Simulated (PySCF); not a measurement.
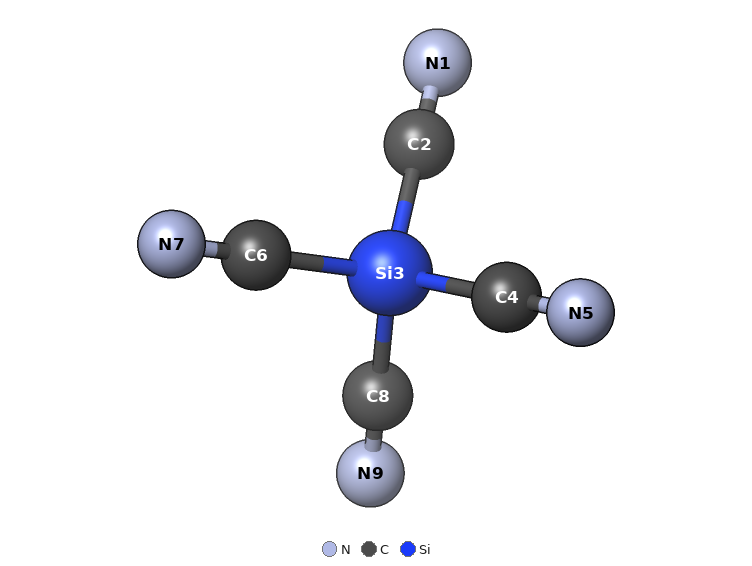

Computed geometry: PBE0-D3(BJ)/def2-SVP optimisation. No frequency run is at hand to confirm it as a minimum. Method: B3LYP/pcJ-1 indirect spin-spin coupling, non-relativistic, gas phase (PySCF 2.14.0). Isotopes: 13C, 15N, 29Si.

Give the spin–spin coupling constants of these pairs, with the number of bonds between them: N1/C2, Si3/C4, Si3/C8, C6/N7, C2/C8, C2/C6, Si3/N5, C6/C8.

| pair | bonds apart | J (Hz) |
| --- | --- | --- |
| N1, C2 | 1 | −14.1 |
| Si3, C4 | 1 | −130.7 |
| Si3, C8 | 1 | −130.7 |
| C6, N7 | 1 | −14.1 |
| C2, C8 | 2 | 8.4 |
| C2, C6 | 2 | 8.4 |
| Si3, N5 | 2 | −1.2 |
| C6, C8 | 2 | 8.4 |

The B3LYP/pcJ-1 indirect spin-spin coupling run behind this (9 atoms in its input) needed 78 s on one thread (processor not recorded).
